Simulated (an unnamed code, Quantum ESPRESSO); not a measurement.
# Au(111), 4 layers, one monolayer of Cl on fcc sites: capacitance across a vacuum gap, part 2 of 6

How does the Fermi level of Au(111), 4 layers, one monolayer of Cl on fcc sites move as charge is added against a counter-electrode?

Quantum ESPRESSO 7.5; plane-wave DFT, PBE, GBRV ultrasoft pseudopotentials; geometry by the unnamed code with PAW datasets.

So far. Step 2 (Geometry from the unnamed code): The relaxation lowers the energy by 226 meV an atom. Held were the atoms numbered 1 and 2; the forces quoted are those on the free ones.

## Step 3: SCF with pw.x: charge -0.0216 e

ESM with bc3 puts vacuum below and a metal electrode at the cell's upper end, z = c/2, which holds the counter charge and sets the zero of potential. tot_charge counts missing electrons, so a negative value adds electrons. The energies and forces that the log prints for charged cells are not used here.

Level of this step: plane-wave DFT, PBE, GBRV ultrasoft pseudopotentials (Quantum ESPRESSO 7.5).

Contents of q0.in:

```
&control
  prefix = 'q0'
  outdir = './out'
  pseudo_dir = './pseudo'
  calculation = 'scf'
  tprnfor = .true.
/
&system
  ibrav = 0
  nat = 5
  ntyp = 2
  ecutwfc = 40
  ecutrho = 200
  occupations = 'smearing'
  smearing = 'mv'
  degauss = 0.02
  assume_isolated = 'esm'
  esm_bc = 'bc3'
  tot_charge = -0.0216
/
&electrons
  conv_thr = 1e-08
  mixing_beta = 0.4
  electron_maxstep = 120
  mixing_mode = 'local-TF'
/
ATOMIC_SPECIES
  Au  196.9666  au_pbe_v1.uspp.F.UPF
  Cl  35.4500  cl_pbe_v1.4.uspp.F.UPF
CELL_PARAMETERS angstrom
  2.88499566719813 0.00000000000000 0.00000000000000
  1.44249783359907 2.49847953760162 0.00000000000000
  0.00000000000000 0.00000000000000 25.06676729490000
ATOMIC_POSITIONS crystal
  Au  -0.000000000000 -0.000000000000 -0.149075787076
  Au  0.333333333333 0.333333333333 -0.055103194976
  Au  0.666666666667 0.666666666667 0.042691301239
  Au  -0.000000000000 -0.000000000000 0.140000573519
  Cl  0.333333333333 0.333333333333 0.240830737882
K_POINTS automatic
  12 12 1 0 0 0
```

Command:

```console
> OMP_NUM_THREADS=1 mpirun -n 4 pw.x -nk 4 -in q0.in > q0.out
```

What it wrote:

```text
Program PWSCF v.7.5 starts
[citation notice left out]

     Parallel version (MPI & OpenMP), running on       4 processor cores
     Number of MPI processes:                 4
     Threads/MPI process:                     1

     MPI processes distributed on     1 nodes
[...]
Current dimensions of program PWSCF are:
     Max number of different atomic species (ntypx) = 10
     Max number of k-points (npk) =  40000
     Max angular momentum in pseudopotentials (lmaxx) =  4
     Message from routine setup:
     using ibrav=0 with symmetry is DISCOURAGED, use correct ibrav instead

     K-points division:     npool     =       4
     Subspace diagonalization in iterative solution of the eigenvalue problem:
     a serial algorithm will be used

     G-vector sticks info
     --------------------
     sticks:   dense  smooth     PW     G-vecs:    dense   smooth      PW
     Sum         421     313    109                58353    41351    7741

     Using Slab Decomposition

     bravais-lattice index     =            0
     lattice parameter (alat)  =       5.4519  a.u.
     unit-cell volume          =    1219.3149 (a.u.)^3
     number of atoms/cell      =            5
     number of atomic types    =            2
     number of electrons       =        51.02
     number of Kohn-Sham states=           31
     kinetic-energy cutoff     =      40.0000  Ry
     charge density cutoff     =     200.0000  Ry
     scf convergence threshold =      1.0E-08
     mixing beta               =       0.4000
     number of iterations used =            8  local-TF  mixing
     Exchange-correlation=  SLA  PW   PBX  PBC
                           (   1   4   3   4   0   0   0)

     Effective Screening Medium Method
     =================================
     Boundary Conditions: Vacuum-Slab-Metal
     total charge in unit cell        =  -0.0216
     grid points for fit at edges     =        4

     celldm(1)=   5.451852  celldm(2)=   0.000000  celldm(3)=   0.000000
     celldm(4)=   0.000000  celldm(5)=   0.000000  celldm(6)=   0.000000

     crystal axes: (cart. coord. in units of alat)
               a(1) = (   1.000000   0.000000   0.000000 )
               a(2) = (   0.500000   0.866025   0.000000 )
               a(3) = (   0.000000   0.000000   8.688667 )

     reciprocal axes: (cart. coord. in units 2 pi/alat)
               b(1) = (  1.000000 -0.577350  0.000000 )
               b(2) = (  0.000000  1.154701  0.000000 )
               b(3) = (  0.000000  0.000000  0.115092 )

     PseudoPot. # 1 for Au read from file:
     ./pseudo/au_pbe_v1.uspp.F.UPF
     Pseudo is Ultrasoft + core correction, Zval = 11.0
     Generated by new atomic code, or converted to UPF format
     Using radial grid of  985 points,  7 beta functions with:
                l(1) =   0
                l(2) =   0
                l(3) =   1
                l(4) =   1
                l(5) =   2
                l(6) =   2
                l(7) =   3
     Q(r) pseudized with  6 coefficients,  rinner =    1.900   1.900   1.900
                                                       1.900   1.900   1.900
                                                       1.900

     PseudoPot. # 2 for Cl read from file:
     ./pseudo/cl_pbe_v1.4.uspp.F.UPF
     Pseudo is Ultrasoft + core correction, Zval =  7.0
     Generated by new atomic code, or converted to UPF format
     Using radial grid of  909 points,  6 beta functions with:
                l(1) =   0
                l(2) =   0
                l(3) =   1
                l(4) =   1
                l(5) =   2
                l(6) =   2
     Q(r) pseudized with  8 coefficients,  rinner =    1.300   1.300   1.300
                                                       1.300   1.300

     atomic species   valence    mass     pseudopotential
     Au               11.00   196.96660     Au( 1.00)
     Cl                7.00    35.45000     Cl( 1.00)

      6 Sym. Ops. (no inversion) found

   Cartesian axes

     site n.     atom                  positions (alat units)
         1        Au     tau(   1) = (  -0.0000000  -0.0000000  -1.2952699  )
         2        Au     tau(   2) = (   0.5000000   0.2886751  -0.4787733  )
         3        Au     tau(   3) = (   1.0000000   0.5773503   0.3709305  )
         4        Au     tau(   4) = (   0.0000000   0.0000000   1.2164184  )
         5        Cl     tau(   5) = (   0.5000000   0.2886751   2.0924981  )

     number of k points=    19  Marzari-Vanderbilt smearing, width (Ry)=  0.0200
                       cart. coord. in units 2pi/alat
        k(    1) = (   0.0000000   0.0000000   0.0000000), wk =   0.0138889
        k(    2) = (   0.0000000   0.0962250   0.0000000), wk =   0.0833333
        k(    3) = (   0.0000000   0.1924501   0.0000000), wk =   0.0833333
        k(    4) = (   0.0000000   0.2886751   0.0000000), wk =   0.0833333
        k(    5) = (   0.0000000   0.3849002   0.0000000), wk =   0.0833333
        k(    6) = (   0.0000000   0.4811252   0.0000000), wk =   0.0833333
        k(    7) = (   0.0000000  -0.5773503   0.0000000), wk =   0.0416667
        k(    8) = (   0.0833333   0.1443376   0.0000000), wk =   0.0833333
        k(    9) = (   0.0833333   0.2405626   0.0000000), wk =   0.1666667
        k(   10) = (   0.0833333   0.3367877   0.0000000), wk =   0.1666667
[...]
k(   19) = (   0.3333333  -0.5773503   0.0000000), wk =   0.0277778

     Dense  grid:    58353 G-vectors     FFT dimensions: (  25,  25, 216)

     Smooth grid:    41351 G-vectors     FFT dimensions: (  24,  24, 192)

     Check: negative core charge=   -0.000006

     Initial potential from superposition of free atoms

     starting charge      50.9995, renormalised to      51.0216

     negative rho (up, down):  1.564E-02 0.000E+00
     Starting wfcs are   40 randomized atomic wfcs

     Self-consistent Calculation

     iteration #  1     ecut=    40.00 Ry     beta= 0.40
     Davidson diagonalization with overlap
     c_bands:  1 eigenvalues not converged
     ethr =  1.00E-02,  avg # of iterations = 10.1

     negative rho (up, down):  1.863E-02 0.000E+00

     total energy              =    -493.23799418 Ry
     estimated scf accuracy    <       4.12563294 Ry

     iteration #  2     ecut=    40.00 Ry     beta= 0.40
[...]
c_bands:  1 eigenvalues not converged
[...]
negative rho (up, down):  3.356E-02 0.000E+00

[...]
total energy              =    -493.14792859 Ry
     estimated scf accuracy    <       0.04480225 Ry

     iteration #  9     ecut=    40.00 Ry     beta= 0.40
[...]
c_bands:  1 eigenvalues not converged
     c_bands:  1 eigenvalues not converged
     c_bands:  1 eigenvalues not converged
     c_bands:  2 eigenvalues not converged
[...]
negative rho (up, down):  2.817E-02 0.000E+00

[...]
total energy              =    -493.16245307 Ry
     estimated scf accuracy    <       0.02391247 Ry

     iteration # 10     ecut=    40.00 Ry     beta= 0.40
[...]
c_bands:  1 eigenvalues not converged
[...]
negative rho (up, down):  2.607E-02 0.000E+00

[...]
total energy              =    -493.17111407 Ry
     estimated scf accuracy    <       0.01731376 Ry

     iteration # 11     ecut=    40.00 Ry     beta= 0.40
[...]
negative rho (up, down):  2.430E-02 0.000E+00

[...]
total energy              =    -493.17256428 Ry
     estimated scf accuracy    <       0.00205735 Ry

     iteration # 12     ecut=    40.00 Ry     beta= 0.40
[...]
negative rho (up, down):  2.426E-02 0.000E+00

[...]
total energy              =    -493.17518785 Ry
     estimated scf accuracy    <       0.00331315 Ry

     iteration # 13     ecut=    40.00 Ry     beta= 0.40
[...]
negative rho (up, down):  2.280E-02 0.000E+00

[...]
total energy              =    -493.17546823 Ry
     estimated scf accuracy    <       0.00057838 Ry

     iteration # 14     ecut=    40.00 Ry     beta= 0.40
[...]
c_bands:  1 eigenvalues not converged
[...]
negative rho (up, down):  2.096E-02 0.000E+00

[...]
total energy              =    -493.17501920 Ry
     estimated scf accuracy    <       0.00074570 Ry

[...]
iteration # 22     ecut=    40.00 Ry     beta= 0.40
[...]
negative rho (up, down):  1.566E-02 0.000E+00

[...]
total energy              =    -493.17592488 Ry
     estimated scf accuracy    <       0.00000421 Ry

     iteration # 23     ecut=    40.00 Ry     beta= 0.40
[...]
negative rho (up, down):  1.568E-02 0.000E+00

[...]
total energy              =    -493.17607184 Ry
     estimated scf accuracy    <       0.00000363 Ry

     iteration # 24     ecut=    40.00 Ry     beta= 0.40
[...]
negative rho (up, down):  1.565E-02 0.000E+00

[...]
total energy              =    -493.17602601 Ry
     estimated scf accuracy    <       0.00000131 Ry

     iteration # 25     ecut=    40.00 Ry     beta= 0.40
[...]
negative rho (up, down):  1.565E-02 0.000E+00

[...]
total energy              =    -493.17608566 Ry
     estimated scf accuracy    <       0.00000167 Ry

     iteration # 26     ecut=    40.00 Ry     beta= 0.40
[...]
negative rho (up, down):  1.565E-02 0.000E+00

[...]
total energy              =    -493.17607920 Ry
     estimated scf accuracy    <       0.00000010 Ry

     iteration # 27     ecut=    40.00 Ry     beta= 0.40
[...]
negative rho (up, down):  1.566E-02 0.000E+00

[...]
total energy              =    -493.17605722 Ry
     estimated scf accuracy    <       0.00000003 Ry

     iteration # 28     ecut=    40.00 Ry     beta= 0.40
[...]
negative rho (up, down):  1.566E-02 0.000E+00

[...]
total energy              =    -493.17604764 Ry
     estimated scf accuracy    <       0.00000001 Ry

     iteration # 29     ecut=    40.00 Ry     beta= 0.40
[...]
negative rho (up, down):  1.566E-02 0.000E+00

[...]
End of self-consistent calculation

          k = 0.0000 0.0000 0.0000 (  5315 PWs)   bands (ev):

   -19.4631 -12.9021 -11.8751 -10.9192 -10.8039  -8.4465  -8.3583  -8.2469
    -8.2469  -8.1092  -8.1092  -8.0212  -7.8674  -7.8674  -7.7477  -7.7477
    -6.8626  -6.7782  -6.7782  -6.5231  -6.5231  -6.0139  -6.0139  -5.7514
    -5.7514  -4.3743  -2.7851  -2.7851  -2.0015   0.3047   0.7896

          k = 0.0000 0.0962 0.0000 (  5309 PWs)   bands (ev):

   -19.3640 -12.6891 -11.6662 -10.7122 -10.6150  -8.4869  -8.4397  -8.3270
    -8.1543  -8.1140  -8.0237  -7.9921  -7.9421  -7.7767  -7.7455  -7.6197
    -7.2756  -6.8581  -6.8469  -6.5296  -6.4434  -6.1482  -6.0195  -5.7460
    -5.5770  -3.9512  -3.3158  -2.8925  -1.7096   0.4711   0.9472

          k = 0.0000 0.1925 0.0000 (  5259 PWs)   bands (ev):

   -19.0779 -12.0908 -11.1027 -10.1880 -10.1165  -8.7867  -8.6140  -8.5107
    -8.1873  -8.0935  -7.9885  -7.8317  -7.7685  -7.6919  -7.6871  -7.4243
    -7.2710  -7.1141  -6.9019  -6.6839  -6.5565  -6.0637  -6.0399  -5.7351
    -5.0792  -4.5631  -3.2149  -3.1679  -0.9601   0.9694   1.4243

          k = 0.0000 0.2887 0.0000 (  5220 PWs)   bands (ev):

   -18.6429 -11.2762 -10.4690  -9.8409  -9.6038  -9.2051  -8.7449  -8.5714
    -8.2888  -8.0505  -7.9909  -7.7966  -7.6427  -7.5090  -7.2299  -7.2185
    -7.0537  -6.7948  -6.7316  -6.5625  -6.4383  -6.0677  -6.0448  -5.7241
    -5.6757  -4.4868  -3.5085  -2.6412   0.1545   1.7968   2.2300

          k = 0.0000 0.3849 0.0000 (  5214 PWs)   bands (ev):

   -18.1382 -10.6629 -10.2323  -9.8730  -9.6800  -9.5525  -8.9761  -8.4383
    -8.1764  -8.0872  -7.7575  -7.6352  -7.5937  -7.1407  -7.0474  -6.7378
    -6.5472  -6.3318  -6.2589  -6.2376  -6.1024  -5.9924  -5.9012  -5.6837
    -5.3180  -3.8494  -3.8170  -1.9489   1.3067   2.8979   3.0355

          k = 0.0000 0.4811 0.0000 (  5180 PWs)   bands (ev):

   -17.7044 -10.5130 -10.3097  -9.9427  -9.9053  -9.7547  -9.1936  -8.6429
    -8.4517  -8.3180  -7.8698  -7.5043  -7.1925  -7.1616  -6.3536  -6.3332
    -6.1235  -5.9061  -5.7721  -5.6319  -5.4702  -5.4536  -5.3718  -4.9827
    -4.3394  -4.0278  -2.8092  -0.8874   0.1715   1.1024   2.0350

[...]
the Fermi energy is    -3.7219 ev

!    total energy              =    -493.17604426 Ry
     estimated scf accuracy    <          6.9E-09 Ry
     smearing contrib. (-TS)   =       0.00019974 Ry
     internal energy E=F+TS    =    -493.17624400 Ry

     The total energy is F=E-TS. E is the sum of the following terms:
     one-electron contribution =  -47517.48941357 Ry
     hartree contribution      =   23784.48147169 Ry
     xc contribution           =    -258.32250620 Ry
     ewald contribution        =   23498.15420408 Ry

     convergence has been achieved in  29 iterations

     negative rho (up, down):  1.566E-02 0.000E+00

     Forces acting on atoms (cartesian axes, Ry/au):

     atom    1 type  1   force =     0.00000000    0.00000000   -0.02075700
     atom    2 type  1   force =     0.00000000    0.00000000    0.02063938
     atom    3 type  1   force =     0.00000000    0.00000000    0.00026779
     atom    4 type  1   force =     0.00000000    0.00000000   -0.00082646
     atom    5 type  2   force =    -0.00000000   -0.00000000    0.00095359

     Total force =     0.029300     Total SCF correction =     0.000533

[...]
=------------------------------------------------------------------------------=
   JOB DONE.
=------------------------------------------------------------------------------=
[...]
```

This step gave:

- Fermi energy: -3.722 eV
- vacuum line at the lower end of the cell, over the Fermi level: 5.240 eV
- slope of the potential above: -0.5399 eV/Å
- vacuum line at the upper end of the cell, over the Fermi level: 3.723 eV

The potential energy, planar mean oscillates, so the rows of the table below give means over windows of 2.5 Å about each position, cut where the curve ends. Its maxima inside the range that stand out by 2 % of the span (Å: eV): -3.7: -1.89, -2.5: 0.421, -1.4: -2.19, -0.1: 0.969, 1.0: -2.11, 2.3: 1.13, 3.5: -1.89, 4.9: 3.26, 7.8: 6.11. Its minima: -4.2: -2.56, -3.2: -2.70, -1.9: -3.02, -0.9: -2.96, 0.7: -2.86, 1.5: -2.90, 3.1: -2.58, 4.0: -2.67, 6.0: -18.6.

Electrostatic potential energy of an electron; zero at the Fermi level. Table of potential energy, planar mean by z; means over each step:

| z (Å) | potential energy, planar mean (eV) |
| --- | --- |
| -11.28 | 5.24 |
| -8.78 | 5.24 |
| -6.28 | 4.97 |
| -3.78 | -1.11 |
| -1.28 | -1.62 |
| 1.22 | -1.48 |
| 3.72 | -0.917 |
| 6.22 | -3.88 |
| 8.72 | 5.72 |
| 11.22 | 4.45 |

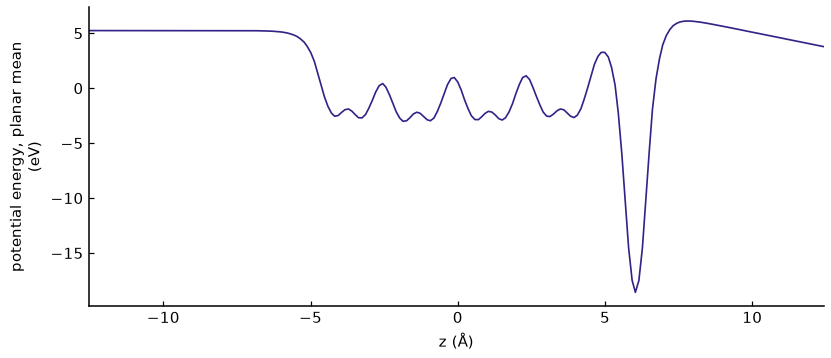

Potential energy, planar mean, plotted against z.

The run needed 29 iterations to bring the estimated error under 1e-08 Ry.

Inside the slab this potential holds the local part of the pseudopotentials, which can be repulsive at the nuclei; only its value in the vacuum has a meaning of its own.

Gauss's law asks for a slope of 180.95 q/A = -0.542 eV/Å in the gap; the run gives -0.540.

[end of part 2 of 6]

[Logs are printed without paths, hosts, clocks, repeated set-up lines and the standing remarks that a program may print on its own settings, such as how far it seeks lower states.]

[Hosts, paths, dates, database ids (printed as entryN), source tags and the programs' standing remarks are cut or masked in the printed files.]

[Maps of the electrostatic potential energy from the unnamed code leave out the sawtooth potential of an applied field or a dipole correction, so their vacuum need not be flat; planar profiles and work functions include it.]
